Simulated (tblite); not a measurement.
## C$_{3}$H$_{5}$PSSi: molecular dynamics

- system: C$_{3}$H$_{5}$PSSi, SMILES [SiH3]c1cscp1
- method: GFN2-xTB Langevin dynamics, gas phase (tblite 0.8.0)

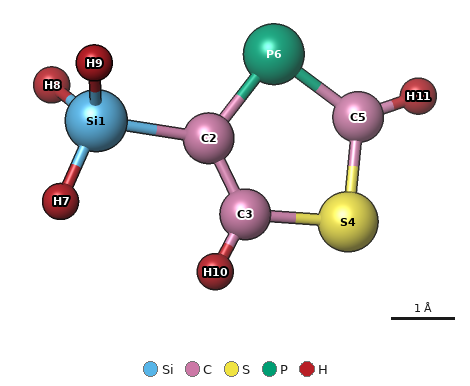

Fig. 1: The input geometry (ball-and-stick view, seen at a tilt; atoms are numbered from 1 in the order of the input).

**Input file**
```
{"job": {"kind": "md", "xc": "GFN2-xTB", "basis": "xTB", "temperature": 600, "steps": 2000, "every": 50}, "charge": 0, "multiplicity": 1}
Si    -2.004265     0.163740    -0.060206
C     -0.118993     0.065076    -0.048237
C      0.566675    -0.875396     0.642282
S      2.282262    -0.851317     0.568124
C      2.345663     0.513172    -0.467972
P      0.880598     1.226548    -0.961364
H     -2.516568    -0.923439     0.776384
H     -2.471737     0.018200    -1.439700
H     -2.407953     1.463843     0.477920
H      0.124781    -1.650238     1.243817
H      3.324962     0.852482    -0.757012
```

The first line tells a small driver script what to run in tblite; the rest is the geometry in Å.

Command:
```bash
OMP_NUM_THREADS=1 python <driver script> task.json out
```

**The program's output**
```
t/fs     T/K      E/eV
    0.0   526.4   -446.89947
   25.0   442.9   -446.56228
   50.0   415.1   -446.24908
   75.0   443.3   -446.19748
  100.0   411.4   -446.20813
  125.0   503.6   -446.29421
  150.0   474.0   -446.18709
  175.0   597.9   -446.15668
  200.0   508.2   -446.07673
  225.0   683.6   -446.32960
  250.0   419.2   -446.00974
  275.0   557.4   -446.26613
  300.0   870.8   -445.62578
  325.0  1052.4   -446.03584
  350.0   776.3   -445.83773
  375.0   816.5   -446.04769
  400.0   638.1   -445.68396
  425.0   765.8   -445.86435
  450.0  1007.4   -445.72415
  475.0  1215.7   -445.87693
  500.0   783.4   -445.59635
  525.0   975.0   -445.73079
  550.0   807.5   -445.94284
  575.0   495.1   -445.75381
  600.0   641.8   -445.90642
  625.0   432.3   -445.64399
  650.0   901.9   -445.99076
  675.0   966.5   -446.16281
  700.0   787.7   -445.87771
  725.0  1114.5   -445.72304
  750.0   958.3   -446.01946
  775.0   634.7   -445.62762
  800.0   451.2   -445.20290
  825.0   720.3   -445.44308
  850.0   971.5   -445.89189
  875.0   945.7   -445.76314
  900.0   799.5   -445.31463
  925.0   728.5   -445.49012
  950.0  1066.1   -445.72301
  975.0   971.0   -446.12854
 1000.0   785.0   -445.99061
```

**Trajectory as extended XYZ (Å, eV, eV/Å), 9 of the 41 frames kept, from step=0 to step=40**
```
11
Properties=species:S:1:pos:R:3:forces:R:3 step=0 time_fs=0.0 energy=-446.89947 temperature=526.4
Si   -2.0043    0.1637   -0.0602   -0.0001   0.0014  -0.0014
C    -0.1190    0.0651   -0.0482   -0.0024   0.0003  -0.0002
C     0.5667   -0.8754    0.6423   -0.0027  -0.0008   0.0003
S     2.2823   -0.8513    0.5681   -0.0033   0.0033  -0.0021
C     2.3457    0.5132   -0.4680    0.0030  -0.0023   0.0007
P     0.8806    1.2265   -0.9614    0.0019  -0.0009   0.0017
H    -2.5166   -0.9234    0.7764    0.0006  -0.0001   0.0003
H    -2.4717    0.0182   -1.4397    0.0005  -0.0018  -0.0016
H    -2.4080    1.4638    0.4779    0.0003   0.0007   0.0021
H     0.1248   -1.6502    1.2438    0.0014  -0.0017   0.0017
H     3.3250    0.8525   -0.7570    0.0009   0.0019  -0.0016
11
Properties=species:S:1:pos:R:3:forces:R:3 step=5 time_fs=125.0 energy=-446.29421 temperature=503.6
Si   -2.0428   -0.0631   -0.0662    1.1135  -1.7447  -0.4979
C    -0.1180    0.0499   -0.1354   -0.6419   0.6828  -0.6973
C     0.6210   -0.7168    0.6801   -0.9280  -0.0509  -0.0219
S     2.2746   -0.6541    0.6841    1.7409  -0.5054   0.7556
C     2.3968    0.6160   -0.4083   -0.7417   0.8089  -1.5057
P     0.8781    1.1469   -1.0945    0.8223   0.3240  -0.2189
H    -2.2712   -0.0981    1.3716   -0.2519  -0.3901   0.2225
H    -2.4603   -1.3997   -0.8988    0.3304   1.5609   0.9377
H    -2.4754    1.2311   -0.4286   -0.5726   0.8603  -0.6836
H     0.0994   -1.3160    1.3455   -0.2843  -1.3342   1.2124
H     3.3659    0.9283   -0.8189   -0.5866  -0.2116   0.4970
11
Properties=species:S:1:pos:R:3:forces:R:3 step=10 time_fs=250.0 energy=-446.00974 temperature=419.2
Si   -1.8345   -0.2679   -0.3896   -1.9858  -1.7849   1.6732
C    -0.0520   -0.0970   -0.0397   -0.1437   0.5341  -0.7260
C     0.6283   -1.0286    0.6830    1.1136   3.3649  -2.0920
S     2.2767   -0.5820    0.6611    1.7425  -1.0092   1.2644
C     2.2315    0.8597   -0.1771    0.0642   1.8121  -0.5942
P     0.7122    1.3785   -0.8802    0.9706  -2.1400   2.0035
H    -2.6414    0.4973    0.6296    0.3337  -0.2503  -0.5174
H    -2.1309   -1.8155   -0.1101    0.1478   1.3726  -0.3084
H    -2.1803    0.0485   -1.7231   -0.2235   0.3002  -0.9518
H     0.4378   -1.9247    1.1359   -0.9054  -1.5074   0.7461
H     3.1870    1.4458   -0.0875   -1.1140  -0.6923  -0.4973
11
Properties=species:S:1:pos:R:3:forces:R:3 step=15 time_fs=375.0 energy=-446.04769 temperature=816.5
Si   -1.9209   -0.1228   -0.3918   -1.4612  -0.4140   1.0266
C    -0.0756   -0.2742   -0.3038    1.0745   0.2968  -0.0908
C     0.5507   -0.8799    0.7290   -0.1799   0.6107   1.9999
S     2.2004   -0.3156    1.1024   -0.8039  -0.2634  -0.0457
C     2.2161    0.8630   -0.1304   -1.1765  -0.4657  -0.9109
P     0.9547    0.9157   -1.2894   -0.6764  -0.8697   1.2008
H    -2.6128    0.3643    0.8550    0.6133   0.2239  -0.1630
H    -2.7023   -1.3781   -0.3652    0.4129  -0.0740  -0.6073
H    -2.1477    0.9175   -1.3511   -0.1916   0.2113  -0.5997
H     0.0260   -1.3367    1.6663    1.0655   0.4141  -2.0934
H     2.9590    1.5864   -0.2720    1.3233   0.3300   0.2834
11
Properties=species:S:1:pos:R:3:forces:R:3 step=20 time_fs=500.0 energy=-445.59635 temperature=783.4
Si   -1.9454    0.1417   -0.4779   -0.4003  -1.5419  -2.6663
C    -0.1163    0.2994   -0.0756   -0.4166  -2.4380   3.6930
C     0.3150   -0.3471    1.1134    1.6967  -0.2488  -1.4847
S     2.1678   -0.6312    1.0399   -2.4842  -0.3186   1.8462
C     2.3638    0.1620   -0.3890    1.6307   1.1503  -1.4957
P     1.0502    0.8520   -1.2323    0.4746   0.2243  -0.6577
H    -2.5651    1.2688   -0.0008   -1.2472   1.7702   1.3282
H    -2.9553   -1.0723   -0.5648    1.2589   0.8612   0.5729
H    -1.8976    0.4951   -1.9498    0.0476  -0.2969   0.3819
H    -0.1653   -0.8901    1.9993    0.5568   1.1499  -1.7748
H     3.4246    0.3338   -0.7110   -1.1171  -0.3117   0.2569
11
Properties=species:S:1:pos:R:3:forces:R:3 step=25 time_fs=625.0 energy=-445.64399 temperature=432.3
Si   -2.0115    0.1964   -0.2168   -2.5393   1.1227  -0.2374
C    -0.2147    0.1001   -0.2470    5.1335  -1.3794   1.1046
C     0.4098   -0.8958    0.5595    2.5279   5.6987  -3.1048
S     2.1445   -0.7947    0.8486   -1.2023  -0.0254  -0.6680
C     2.4497    0.5373   -0.2988   -1.4258  -2.0908   1.5632
P     1.0983    1.1304   -1.0637   -1.8918   0.7305  -0.5539
H    -2.3302    1.6947    0.3571    0.1894  -1.6235  -0.6858
H    -2.5852   -0.8519    0.6834    0.1992   0.4351  -0.1997
H    -2.4704   -0.1634   -1.6196    0.0601   0.4072   0.7070
H    -0.2242   -1.5586    0.8668   -2.4779  -3.8929   2.4279
H     3.4609    0.6006   -0.5012    1.4269   0.6178  -0.3531
11
Properties=species:S:1:pos:R:3:forces:R:3 step=30 time_fs=750.0 energy=-446.01946 temperature=958.3
Si   -1.9368   -0.0461    0.0752   -2.5271   0.7537  -0.1113
C    -0.1124    0.0955    0.1195   -0.6479   3.1914  -1.0436
C     0.5856   -0.9019    0.5286    2.6949  -4.0708   0.7808
S     2.2919   -0.9520    0.1288   -0.4279   0.4216  -0.2442
C     2.2763    0.5702   -0.7526    0.5459   0.6436   2.1414
P     0.8343    1.5300   -0.5589    0.3767  -1.4256  -0.3631
H    -2.5023   -1.1234   -0.7725    0.4608   0.2168  -0.2143
H    -2.3422    1.3311   -0.4487    0.0781  -0.8558   0.3325
H    -2.6890   -0.4334    1.3102    0.5682   0.3927  -0.0810
H     0.2505   -1.8752    0.9498    0.0732   0.9573  -0.2806
H     3.3126    0.9890   -0.6415   -1.1949  -0.2249  -0.9167
11
Properties=species:S:1:pos:R:3:forces:R:3 step=35 time_fs=875.0 energy=-445.76314 temperature=945.7
Si   -1.9326    0.2008    0.3098   -2.0168   0.3174   0.6268
C    -0.1304   -0.0836   -0.1891   -1.7820   2.1790   0.1482
C     0.5934   -1.1178    0.1414    2.1832  -2.2432   1.6914
S     2.3108   -0.9611    0.0987    1.1364  -0.3286  -0.4731
C     2.2987    0.6133   -0.4790    0.1260   2.0722  -1.0357
P     0.7987    1.4118   -0.6182   -0.6335  -0.5984  -0.3440
H    -2.2385   -0.0072    1.8113    0.5953   0.2012  -0.8674
H    -3.0919   -0.7940   -0.1833    1.3375   0.9717  -0.0063
H    -2.2032    1.7526    0.0570    0.2330  -1.5506   0.0585
H     0.5240   -2.0231    0.7529   -1.3443   0.1745  -0.6507
H     3.0852    1.2529   -0.9302    0.1652  -1.1951   0.8523
11
Properties=species:S:1:pos:R:3:forces:R:3 step=40 time_fs=1000.0 energy=-445.99061 temperature=785.0
Si   -1.8713    0.6774    0.1032   -2.1722   1.5401   0.1225
C    -0.0481    0.3342    0.0910    0.0797  -0.3258   0.0023
C     0.3968   -0.7746    0.7547    2.4325   1.6519  -2.6795
S     2.0582   -1.2204    0.4053   -1.1427  -0.8189   1.1817
C     2.3415   -0.0522   -0.7467   -1.0640   2.0617  -0.0973
P     1.0467    1.1714   -0.9791    1.7933  -1.0706  -0.5692
H    -2.3716    2.0304   -0.4424    0.8100  -0.8944  -0.2377
H    -2.6102    0.9343    1.3655    0.5696  -0.4913   0.2730
H    -2.6215   -0.4368   -0.5004    0.2883   0.0687  -0.1078
H    -0.0963   -1.0296    1.5816   -1.4231  -1.8740   2.6457
H     3.3917    0.0361   -0.9675   -0.1712   0.1525  -0.5338
```

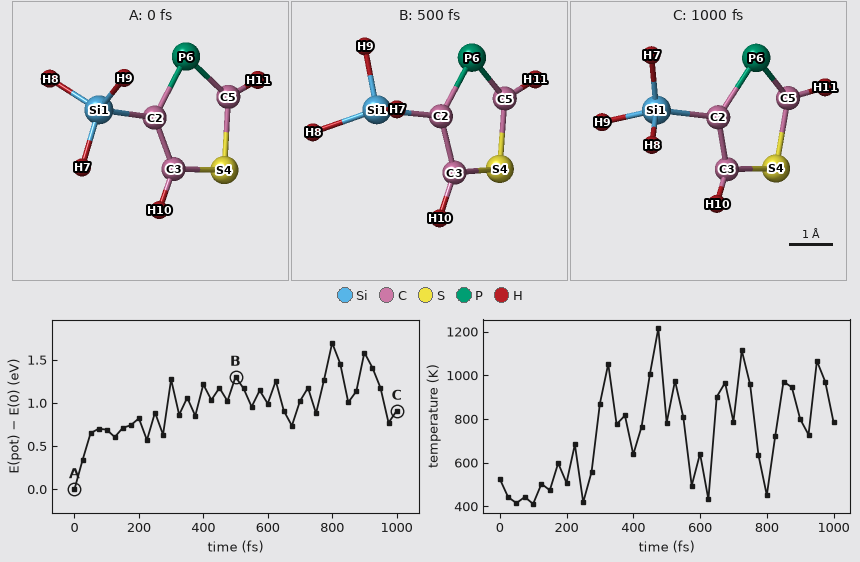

Fig. 2: Frames of the molecular dynamics (ball-and-stick, seen at a tilt) above the curves, on which the letters mark them. The trajectory kept here has 41 frames over 1000 fs. The temperature starts at 526 K, ranges from 411 to 1216 K and averages 807 K over the second half. The potential energy ends 0.909 eV above its first value. After an unweighted best fit of the last frame on the first, the root-mean-square displacement is 1.40 Å, and H9 has moved furthest (2.76 Å).

**Summary**

| quantity | value |
| --- | --- |
| outcome | finished |
| mean temperature over the second half | 807 K |
| trajectory | 41 frames kept, 1000 fs |
| hardware | 1 CPU thread, shared host |
| wall time | 47 s |
| peak memory | 0.18 GiB |
